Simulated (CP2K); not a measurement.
**Al2H4Cl2 ((H2Al-mu-Cl)2): MNDO**

What is the vertical singlet–triplet gap of Al2H4Cl2 ((H2Al-mu-Cl)2) at MNDO? 

Program for the calculation: CP2K 2026.2.

5 further runs of the same task are left out: 2 that didn't finish, 3 set aside as unsound or not needed.

### 1 Starting point

The species is Al2H4Cl2 (8 atoms), meant as a singlet with charge 0. Geometry: a GFN2-xTB relaxation, a rough one for these elements and not checked as a minimum.

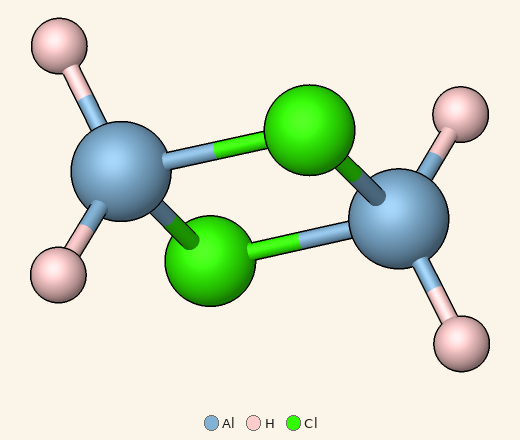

The structure, seen from a chosen angle (aluminium light blue, hydrogen pink, chlorine green).

### 2 A single-point energy at MNDO

Input file job.inp:

```
&GLOBAL
 PROJECT job
 RUN_TYPE ENERGY
 PRINT_LEVEL MEDIUM
&END

&FORCE_EVAL
 METHOD Quickstep
 &DFT
  # Quickstep
  &QS
   METHOD MNDO
   EPS_DEFAULT 1.0E-10
   &SE
    &COULOMB
     CUTOFF [angstrom] 50
     RC_RANGE [angstrom] 0
    &END
    &EXCHANGE
     CUTOFF [angstrom] 50
     RC_RANGE [angstrom] 0
    &END
   &END
  &END
  &POISSON
   PERIODIC NONE
   POISSON_SOLVER ANALYTIC
  &END
  # SCF settings
  &SCF
   SCF_GUESS ATOMIC
   EPS_SCF 1.0E-07
   MAX_SCF 100
   ADDED_MOS 4
   &DIAGONALIZATION
    ALGORITHM STANDARD
   &END
   &MIXING
    METHOD DIRECT_P_MIXING
    ALPHA 0.4
   &END
  &END
  # extra output
  &PRINT
   &MOMENTS
    PERIODIC F
    REFERENCE COM
    MAX_MOMENT 1
   &END
   &MO ON
    ENERGIES T
    OCCUPATION_NUMBERS T
    NDIGITS 6
    &EACH
     QS_SCF 0
    &END
    ADD_LAST NUMERIC
   &END
   &HIRSHFELD OFF
   &END
  &END
 &END
 &SUBSYS
  &CELL
   ABC 15 16.9 17.2
   PERIODIC NONE
  &END
  &COORD
   UNIT bohr
   Al    -0.2490848    -1.7558957    -2.3459816
   H     -0.7270721    -0.4800471    -4.9176721
   H      0.0144186    -4.6157505    -1.8773673
   Cl    -2.8839299    -0.1805066     0.4395881
   Al     0.2466282     1.7550642     2.3467564
   H      0.7288485     0.4593357     4.9076376
   H     -0.0083526     4.6203048     1.8986834
   Cl     2.8785064     0.1974953    -0.4516445
  &END
  &TOPOLOGY
   &CENTER_COORDINATES
   &END
  &END
 &END
&END
```

On the command line:

```bash
OMP_NUM_THREADS=1 cp2k.psmp -i job.inp -o job.out
```

The log of the run:

```text
CP2K| version string:                                       CP2K version 2026.2
[...]
 GLOBAL| Method name                                                        CP2K
[...]
 GLOBAL| Run type                                                         ENERGY
[...]
                             - Atoms:                                          8
[...]
                             - Spherical basis functions:                     20
[...]
 Number of electrons:                                                         24
[...]
     1 P_Mix/Diag. 0.40E+00    0.0     0.65150518       -28.6598552390 -2.87E+01
[...]
    15 DIIS/Diag.  0.28E-07    0.0     0.00000005       -31.7631963035 -1.88E-12
  *** SCF run converged in    15 steps ***
  Core-core repulsion energy [eV]:                           1130.91579062716687
  Core Hamiltonian energy [eV]:                             -1414.22088747492694
  Two-electron integral energy [eV]:                        -1162.03086055400831
  Electronic energy [eV]:                                   -1995.23631775193098
  Total energy [eV]:                                         -864.32052712476434
  Atomic reference energy [eV]:                               861.27428283065308
  Heat of formation [kcal/mol]:                               -70.24806781774534
[...]
 SE_DIPOLE| Moment [Debye]          0.00952856       0.00094280      -0.00126471
 SE_DIPOLE| Derivative [a.u.]       0.00000000       0.00000000       0.00000000
 ENERGY| Total FORCE_EVAL ( QS ) energy [hartree]            -31.763196303466039
[...]
```

It took 0.47 s on 1 thread of Arm Neoverse N1, shared host; peak memory 0.13 GiB.

### 3 The triplet, same level

Input file calc.inp:

```
&GLOBAL
    PROJECT_NAME calc
    RUN_TYPE ENERGY
    PRINT_LEVEL MEDIUM
&END GLOBAL

&FORCE_EVAL
    METHOD QS
    &DFT
        MULTIPLICITY 3
        UNRESTRICTED_KOHN_SHAM T
        &QS
            METHOD MNDO
            EPS_DEFAULT 1.0E-10
            &SE
                &COULOMB
                    CUTOFF [angstrom] 50
                    RC_RANGE [angstrom] 0
                &END COULOMB
                &EXCHANGE
                    CUTOFF [angstrom] 50
                    RC_RANGE [angstrom] 0
                &END EXCHANGE
            &END SE
        &END QS
        # isolated system
        &POISSON
            PERIODIC NONE
            POISSON_SOLVER ANALYTIC
        &END POISSON
        # self-consistent field
        &SCF
            SCF_GUESS ATOMIC
            EPS_SCF 1.0E-07
            MAX_SCF 40
            &OT
                MINIMIZER CG
                PRECONDITIONER FULL_SINGLE_INVERSE
            &END OT
            &OUTER_SCF
                EPS_SCF 1.0E-07
                MAX_SCF 10
            &END OUTER_SCF
        &END SCF
        # extra output
        &PRINT
            &MOMENTS
                PERIODIC F
                REFERENCE COM
                MAX_MOMENT 1
            &END MOMENTS
            &MO_CUBES
                NLUMO 3
                NHOMO -1
                WRITE_CUBE F
            &END MO_CUBES
            &HIRSHFELD OFF
            &END HIRSHFELD
        &END PRINT
    &END DFT
    &SUBSYS
        # box in angstrom
        &CELL
            ABC 15 16.9 17.2
            PERIODIC NONE
        &END CELL
        &COORD
            UNIT bohr
            Al    -0.2490848    -1.7558957    -2.3459816
            H     -0.7270721    -0.4800471    -4.9176721
            H      0.0144186    -4.6157505    -1.8773673
            Cl    -2.8839299    -0.1805066     0.4395881
            Al     0.2466282     1.7550642     2.3467564
            H      0.7288485     0.4593357     4.9076376
            H     -0.0083526     4.6203048     1.8986834
            Cl     2.8785064     0.1974953    -0.4516445
        &END COORD
        &TOPOLOGY
            &CENTER_COORDINATES
            &END CENTER_COORDINATES
        &END TOPOLOGY
    &END SUBSYS
&END FORCE_EVAL
```

On the command line:

```bash
OMP_NUM_THREADS=1 cp2k.psmp calc.inp > calc.out
```

The log of the run:

```text
CP2K| version string:                                       CP2K version 2026.2
[...]
 GLOBAL| Method name                                                        CP2K
[...]
 GLOBAL| Run type                                                         ENERGY
[...]
                             - Atoms:                                          8
[...]
                             - Spherical basis functions:                     20
[...]
 Number of electrons:                                                         13
[...]
     1 OT CG       0.80E-01    0.0     0.13450560       -28.9180839846 -2.89E+01
[...]
     1 OT CG       0.80E-01    0.0     0.00000007       -31.6200749029 -2.18E-12
  *** SCF run converged in     1 steps ***
  Core-core repulsion energy [eV]:                           1130.91579062716687
  Core Hamiltonian energy [eV]:                             -1415.15602392922551
  Two-electron integral energy [eV]:                        -1152.37152490944732
  Electronic energy [eV]:                                   -1991.34178638394906
  Total energy [eV]:                                         -860.42599575678230
  Atomic reference energy [eV]:                               861.27428283065308
  Heat of formation [kcal/mol]:                                19.56196619206828
[...]
 SE_DIPOLE| Moment [Debye]         -0.34571612      -0.46034561      -2.45476548
 SE_DIPOLE| Derivative [a.u.]       0.00000000       0.00000000       0.00000000
 *** WARNING in qs_scf_post_se.F:140 :: Printing of MO cube files not ***
 *** implemented for Semi-Empirical method.                           ***
 ENERGY| Total FORCE_EVAL ( QS ) energy [hartree]            -31.620074902933382
[...]
```

Wall time 2.9 s (1 thread of Arm Neoverse N1, shared host); peak memory 0.14 GiB.

### 4 Outcome

Level: MNDO.

| quantity | value |
| --- | --- |
| singlet: total energy | -31.76320 Eh |
| singlet: dipole moment | 0.01 D |
| singlet: HOMO energy | -11.11 eV |
| singlet: LUMO energy | -0.75 eV |
| singlet: HOMO–LUMO gap | 10.35 eV |
| singlet: heat of formation | -70.2 kcal/mol |
| triplet: total energy | -31.62007 Eh |
| triplet: dipole moment | 2.52 D |
| triplet: heat of formation | 19.6 kcal/mol |
| vertical energy of the triplet above the singlet | 3.895 eV |

In words: At this shape the triplet lies 3.89 eV (90 kcal/mol) above the singlet.
